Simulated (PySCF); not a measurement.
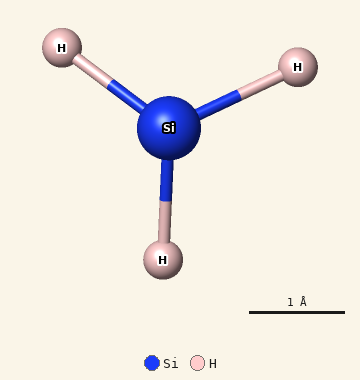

*The structure as given in the input (ball-and-stick view, seen on its broad side).*

Bond lengths as drawn: H–Si 1.46 to 1.53 Å.

**SiH3 (charge +1): geometry relaxation (part 1 of 2)**

System: SiH3, charge +1.
Method: HF/6-31G*, RHF (PySCF 2.14.0).

The atoms were displaced at random from an optimised geometry. The geometry is that of the parent species in another charge or spin state.

Input (run.py):
```python
from pyscf import gto, symm
from pyscf.hessian import thermo
from pyscf.geomopt.geometric_solver import kernel as optimise

mol = gto.M(
    atom='Si 0.275135 -0.054608 -0.131797; H 0.558654 0.675053 1.144521; H -0.221056 -1.408807 0.063809; H -0.645964 0.766366 -1.044219',
    verbose=3,
    basis='6-31g*',
    charge=1,
    max_memory=1860,
)

myscf = mol.RHF()
myscf.conv_tol = 1e-10
myscf = myscf.newton()
converged, mol_eq = optimise(myscf, maxsteps=80)
print('converged:', converged)
print(mol_eq.tostring())

myscf.reset(mol_eq)
mol = mol_eq
myscf.kernel()
etot = myscf.e_tot
print(f'total energy: {etot:.8f} hartree')
hess = myscf.Hessian().kernel()
modes = thermo.harmonic_analysis(mol, hess)
thermo.dump_normal_mode(mol, modes)
symm.geom.TOLERANCE = 1e-3  # for the symmetry number
th = thermo.thermo(myscf, modes['freq_au'], 298.15, 101325)
thermo.dump_thermo(mol, th)
```

Hardware: 1 thread of Arm Neoverse V2, 24 GiB of memory available, shared host.

Launched with:
```bash
OMP_NUM_THREADS=1 python run.py
```

The program's output:
```
#|     Arguments passed to driver run_optimizer():      |#
customengine              <pyscf.geomopt.geometric_solver.PySCFEngine object>
maxiter                   80
----------------------------------------------------------
Custom engine selected.
Bonds will be generated from interatomic distances less than 1.20 times sum of covalent radii
12 internal coordinates being used (instead of 12 Cartesians)
Internal coordinate system (atoms numbered from 1):
Distance 1-2
Distance 1-3
Distance 1-4
Angle 2-1-3
Angle 2-1-4
Angle 3-1-4
Translation-X 1-4
Translation-Y 1-4
Translation-Z 1-4
Rotation-A 1-4
Rotation-B 1-4
Rotation-C 1-4
<class 'geometric.internal.Distance'> : 3
<class 'geometric.internal.Angle'> : 3
<class 'geometric.internal.TranslationX'> : 1
<class 'geometric.internal.TranslationY'> : 1
<class 'geometric.internal.TranslationZ'> : 1
<class 'geometric.internal.RotationA'> : 1
<class 'geometric.internal.RotationB'> : 1
<class 'geometric.internal.RotationC'> : 1
> ===== Optimization Info: ====
> Job type: Energy minimization
> Maximum number of optimization cycles: 80
> Initial / maximum trust radius (Angstrom): 0.100 / 0.300
> Convergence Criteria:
> Will converge when all 5 criteria are reached:
>  |Delta-E| < 1.00e-06
>  RMS-Grad  < 3.00e-04
>  Max-Grad  < 4.50e-04
>  RMS-Disp  < 1.20e-03
>  Max-Disp  < 1.80e-03
> === End Optimization Info ===

Geometry optimization cycle 1
Cartesian coordinates (Angstrom)
 Atom        New coordinates             dX        dY        dZ
  Si   0.275135  -0.054608  -0.131797    0.000000  0.000000  0.000000
   H   0.558654   0.675053   1.144521    0.000000  0.000000  0.000000
   H  -0.221056  -1.408807   0.063809    0.000000  0.000000  0.000000
   H  -0.645964   0.766366  -1.044219    0.000000  0.000000  0.000000

WARN: Mole.unit (angstrom) is changed to Bohr

converged SCF energy = -290.298065289027
--------------- SecondOrderRHF_Scanner gradients ---------------
         x                y                z
0 Si     0.0694632579    -0.0310621731    -0.0251244181
1 H    -0.0187558519     0.0075718279     0.0176047682
2 H    -0.0183955386     0.0098579453     0.0091326834
3 H    -0.0323118674     0.0136323999    -0.0016130336
----------------------------------------------
cycle 1: E = -290.298065289  dE = -290.298  norm(grad) = 0.0942961
Step    0 : Gradient = 4.715e-02/8.013e-02 (rms/max) Energy = -290.2980652890
Hessian Eigenvalues: 5.00000e-02 5.00000e-02 5.00000e-02 ... 1.60000e-01 1.69835e-01 1.89830e-01

Geometry optimization cycle 2
Cartesian coordinates (Angstrom)
 Atom        New coordinates             dX        dY        dZ
  Si   0.136904  -0.035182  -0.059880   -0.138231  0.019426  0.071917
   H   0.620344   0.687417   1.145510    0.061690  0.012364  0.000989
   H  -0.177721  -1.453985   0.039048    0.043335 -0.045178 -0.024761
   H  -0.612757   0.779754  -1.092364    0.033207  0.013388 -0.048145
converged SCF energy = -290.319334604758
--------------- SecondOrderRHF_Scanner gradients ---------------
         x                y                z
0 Si     0.0366262891    -0.0221261894    -0.0094294471
1 H    -0.0063505675     0.0074799089     0.0139045452
2 H    -0.0101889770     0.0019800548     0.0045959317
3 H    -0.0200867446     0.0126662258    -0.0090710298
----------------------------------------------
cycle 2: E = -290.319334605  dE = -0.0212693  norm(grad) = 0.0546318
Step    1 : Displace = 9.585e-02/1.570e-01 (rms/max) Trust = 1.000e-01 (=) Grad = 2.732e-02/4.382e-02 (rms/max) E (change) = -290.3193346048 (-2.127e-02) Quality = 1.068
Hessian Eigenvalues: 5.00000e-02 5.00000e-02 5.00000e-02 ... 1.60074e-01 1.70182e-01 1.93194e-01

Geometry optimization cycle 3
Cartesian coordinates (Angstrom)
 Atom        New coordinates             dX        dY        dZ
  Si   0.027266  -0.022457  -0.001268   -0.109637  0.012725  0.058612
   H   0.665304   0.692860   1.139467    0.044960  0.005443 -0.006044
   H  -0.141871  -1.478350   0.018776    0.035850 -0.024365 -0.020272
   H  -0.583930   0.785951  -1.124661    0.028827  0.006197 -0.032297
converged SCF energy = -290.325677794562
--------------- SecondOrderRHF_Scanner gradients ---------------
         x                y                z
0 Si     0.0105695526    -0.0162815800     0.0032368119
1 H     0.0039852741     0.0082473420     0.0120418459
2 H    -0.0031604515    -0.0047752856     0.0005918745
3 H    -0.0113943751     0.0128095236    -0.0158705323
----------------------------------------------
cycle 3: E = -290.325677795  dE = -0.00634319  norm(grad) = 0.0345705
Step    2 : Displace = 7.401e-02/1.250e-01 (rms/max) Trust = 1.414e-01 (+) Grad = 1.729e-02/2.336e-02 (rms/max) E (change) = -290.3256777946 (-6.343e-03) Quality = 0.999
Hessian Eigenvalues: 5.00000e-02 5.00000e-02 5.00000e-02 ... 1.60007e-01 1.73925e-01 2.09313e-01
Inverse iteration for Cartesians failed
Internal coordinate system may have changed
-- Added: --
Out-of-Plane 1-2-3-4
-- Deleted: --
Angle 2-1-3
Refreshing coordinate system and resetting rotations
Updating Hessian using 2 steps from history
Skipping optimization step
Hessian Eigenvalues: 2.39713e-02 5.00000e-02 5.00000e-02 ... 1.69384e-01 1.92122e-01 2.70162e-01

Geometry optimization cycle 4
Cartesian coordinates (Angstrom)
 Atom        New coordinates             dX        dY        dZ
  Si  -0.119706   0.070397  -0.051876   -0.146973  0.092854 -0.050609
   H   0.655021   0.460999   1.083100   -0.010283 -0.231861 -0.056367
   H  -0.009672  -1.359608   0.165203    0.132199  0.118742  0.146426
   H  -0.558873   0.806216  -1.164112    0.025057  0.020265 -0.039451
converged SCF energy = -290.312053496362
--------------- SecondOrderRHF_Scanner gradients ---------------
         x                y                z
0 Si    -0.0275051777     0.0329249177    -0.0264688833
1 H    -0.0012566209    -0.0280226342    -0.0077429889
2 H     0.0165092114     0.0081456492     0.0173947374
3 H     0.0122525872    -0.0130479327     0.0168171348
----------------------------------------------
cycle 4: E = -290.312053496  dE = 0.0136243  norm(grad) = 0.0680637
Step    3 : Displace = 1.907e-01/2.388e-01 (rms/max) Trust = 2.000e-01 (+) Grad = 3.403e-02/5.041e-02 (rms/max) E (change) = -290.3120534964 (+1.362e-02) Quality = -2.411
Rejecting step - quality is lower than -1.0
Hessian Eigenvalues: 2.39713e-02 5.00000e-02 5.00000e-02 ... 1.69384e-01 1.92122e-01 2.70162e-01

Geometry optimization cycle 5
Cartesian coordinates (Angstrom)
 Atom        New coordinates             dX        dY        dZ
  Si  -0.047456   0.029075  -0.029327    0.072250 -0.041322  0.022549
   H   0.656825   0.580453   1.104629    0.001804  0.119454  0.021529
   H  -0.078401  -1.419306   0.087325   -0.068729 -0.059699 -0.077878
   H  -0.564199   0.787783  -1.130312   -0.005325 -0.018433  0.033800
converged SCF energy = -290.325023341311
--------------- SecondOrderRHF_Scanner gradients ---------------
         x                y                z
0 Si    -0.0108704378     0.0149082771    -0.0139699101
1 H     0.0000297736    -0.0115927753    -0.0008505416
2 H     0.0063418395     0.0014320736     0.0083942774
3 H     0.0044988247    -0.0047475754     0.0064261743
----------------------------------------------
cycle 5: E = -290.325023341  dE = -0.0129698  norm(grad) = 0.0294535
Step    4 : Displace = 9.432e-02/1.180e-01 (rms/max) Trust = 9.534e-02 (x) Grad = 1.473e-02/2.314e-02 (rms/max) E (change) = -290.3250233413 (+6.545e-04) Quality = -0.148
Hessian Eigenvalues: 4.99982e-02 5.00000e-02 5.00000e-02 ... 1.89995e-01 2.23261e-01 2.82066e-01

Geometry optimization cycle 6
Cartesian coordinates (Angstrom)
 Atom        New coordinates             dX        dY        dZ
  Si  -0.020097   0.008167  -0.008389    0.027359 -0.020908  0.020938
   H   0.655126   0.641063   1.101961   -0.001699  0.060610 -0.002667
   H  -0.111668  -1.440833   0.040583   -0.033266 -0.021527 -0.046742
   H  -0.556592   0.769608  -1.101841    0.007607 -0.018175  0.028471
converged SCF energy = -290.327491600479
--------------- SecondOrderRHF_Scanner gradients ---------------
         x                y                z
0 Si    -0.0041484398     0.0083687153    -0.0073328995
1 H    -0.0011116718    -0.0049198026    -0.0017282064
2 H     0.0020304742     0.0006412475     0.0030602590
3 H     0.0032296374    -0.0040901602     0.0060008469
----------------------------------------------
cycle 6: E = -290.3274916  dE = -0.00246826  norm(grad) = 0.0157007
Step    5 : Displace = 5.065e-02/6.102e-02 (rms/max) Trust = 4.716e-02 (-) Grad = 7.850e-03/1.188e-02 (rms/max) E (change) = -290.3274916005 (-2.468e-03) Quality = 0.840
Hessian Eigenvalues: 4.99990e-02 5.00000e-02 5.00000e-02 ... 1.89990e-01 2.42654e-01 3.14859e-01

Geometry optimization cycle 7
Cartesian coordinates (Angstrom)
 Atom        New coordinates             dX        dY        dZ
  Si  -0.011518  -0.008986   0.010366    0.008579 -0.017152  0.018755
   H   0.668306   0.672380   1.120213    0.013180  0.031318  0.018251
   H  -0.123847  -1.462066   0.021094   -0.012180 -0.021233 -0.019488
   H  -0.566171   0.776675  -1.119359   -0.009579  0.007067 -0.017518
converged SCF energy = -290.327518691687
--------------- SecondOrderRHF_Scanner gradients ---------------
         x                y                z
0 Si     0.0007646091    -0.0077210446     0.0042831689
1 H     0.0033223691     0.0026101972     0.0050108965
2 H     0.0003574433    -0.0015526245     0.0003393082
3 H    -0.0044444215     0.0066634720    -0.0096333736
----------------------------------------------
cycle 7: E = -290.327518692  dE = -2.70912e-05  norm(grad) = 0.0167665
Step    6 : Displace = 3.014e-02/3.857e-02 (rms/max) Trust = 6.669e-02 (+) Grad = 8.383e-03/1.253e-02 (rms/max) E (change) = -290.3275186917 (-2.709e-05) Quality = 0.037
Hessian Eigenvalues: 4.99993e-02 5.00000e-02 5.00000e-02 ... 2.01980e-01 2.42582e-01 2.55432e-01

Geometry optimization cycle 8
Cartesian coordinates (Angstrom)
 Atom        New coordinates             dX        dY        dZ
  Si  -0.009077  -0.007722   0.011086    0.002441  0.001264  0.000720
   H   0.661598   0.677192   1.108456   -0.006707  0.004812 -0.011757
   H  -0.128376  -1.457152   0.013388   -0.004529  0.004914 -0.007707
   H  -0.557376   0.765686  -1.100615    0.008795 -0.010989  0.018743
converged SCF energy = -290.327958239024
--------------- SecondOrderRHF_Scanner gradients ---------------
         x                y                z
0 Si     0.0003446406    -0.0024155301     0.0018792046
1 H     0.0007228712     0.0009279167     0.0008642109
2 H    -0.0000250851    -0.0001900048    -0.0003071097
3 H    -0.0010424268     0.0016776182    -0.0024363058
----------------------------------------------
cycle 8: E = -290.327958239  dE = -0.000439547  norm(grad) = 0.00464576
Step    7 : Displace = 1.473e-02/2.344e-02 (rms/max) Trust = 1.507e-02 (-) Grad = 2.323e-03/3.136e-03 (rms/max) E (change) = -290.3279582390 (-4.395e-04) Quality = 0.971
Hessian Eigenvalues: 4.99993e-02 5.00000e-02 5.00000e-02 ... 2.12936e-01 2.42168e-01 2.54698e-01

Geometry optimization cycle 9
Cartesian coordinates (Angstrom)
 Atom        New coordinates             dX        dY        dZ
  Si  -0.008968  -0.005059   0.007580    0.000109  0.002662 -0.003507
   H   0.659345   0.673336   1.106149   -0.002254 -0.003856 -0.002307
   H  -0.127471  -1.454309   0.015835    0.000905  0.002844  0.002447
   H  -0.556136   0.764036  -1.097249    0.001240 -0.001650  0.003366
converged SCF energy = -290.327986629943
--------------- SecondOrderRHF_Scanner gradients ---------------
         x                y                z
0 Si    -0.0002605129     0.0003605910    -0.0003608925
1 H     0.0000274002    -0.0000970873     0.0000097110
2 H     0.0000713449    -0.0000930867     0.0000883435
3 H     0.0001617677    -0.0001704170     0.0002628381
----------------------------------------------
cycle 9: E = -290.32798663  dE = -2.83909e-05  norm(grad) = 0.000695889
Step    8 : Displace = 4.334e-03/5.027e-03 (rms/max) Trust = 2.131e-02 (+) Grad = 3.479e-04/5.728e-04 (rms/max) E (change) = -290.3279866299 (-2.839e-05) Quality = 0.891
Hessian Eigenvalues: 4.99993e-02 5.00000e-02 5.00000e-02 ... 2.24473e-01 2.41394e-01 2.66997e-01

Geometry optimization cycle 10
Cartesian coordinates (Angstrom)
 Atom        New coordinates             dX        dY        dZ
  Si  -0.008446  -0.005547   0.008206    0.000522 -0.000487  0.000627
   H   0.659373   0.674156   1.106180    0.000028  0.000820  0.000031
   H  -0.127948  -1.454462   0.015108   -0.000476 -0.000153 -0.000727
   H  -0.556210   0.763856  -1.097180   -0.000073 -0.000179  0.000070
converged SCF energy = -290.327987231321
--------------- SecondOrderRHF_Scanner gradients ---------------
         x                y                z
0 Si    -0.0000087005    -0.0000190510     0.0000672282
1 H    -0.0000143446    -0.0000154426    -0.0000501450
2 H     0.0000118833     0.0000253288    -0.0000091679
3 H     0.0000111619     0.0000091648    -0.0000079153
----------------------------------------------
cycle 10: E = -290.327987231  dE = -6.01378e-07  norm(grad) = 9.51581e-05
```

Cost: the PySCF run behind this (4 atoms in its input) needed 3.9 s of wall time on one thread of Arm Neoverse V2. The machine was shared, so the time is rough.
